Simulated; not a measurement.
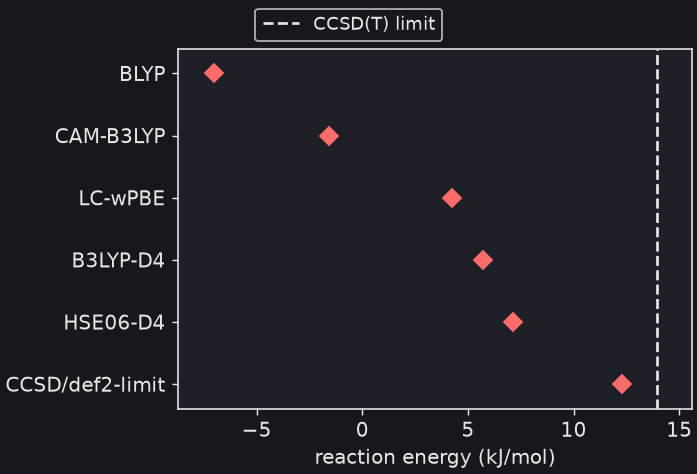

Electronic reaction energy of C₂H₉NSSi (NC(S)C[SiH3]) + NH₃ (N) → CH₆N₂S (NC(N)S) + CH₆Si (C[SiH3]) (SMILES in brackets) at several levels (functionals in def2-TZVPP unless a basis is named), isolated molecules at PBE0-D4 triple-zeta geometries, minima by their frequencies, no zero-point or thermal terms. The line is frozen-core CCSD(T) at the basis limit (MP2 extrapolated from triple and quadruple zeta, plus CCSD(T) less MP2 in a smaller set). No dispersion term is added to BLYP, CAM-B3LYP and LC-wPBE.

> What do zero-point energy and temperature add?

Zero-point change 2.7 kJ/mol; at 298.15 K and 1 bar the CCSD(T) limit plus thermal terms gives an enthalpy of reaction of 13.9 and a free energy of 11.7 kJ/mol (harmonic PBE0-D4 modes, ideal gas).

> What range do the values span, the line included?

From −7.0 kJ/mol (BLYP) to 13.9 kJ/mol (CCSD(T) limit).

Known limits of this run: one conformer of each flexible molecule.
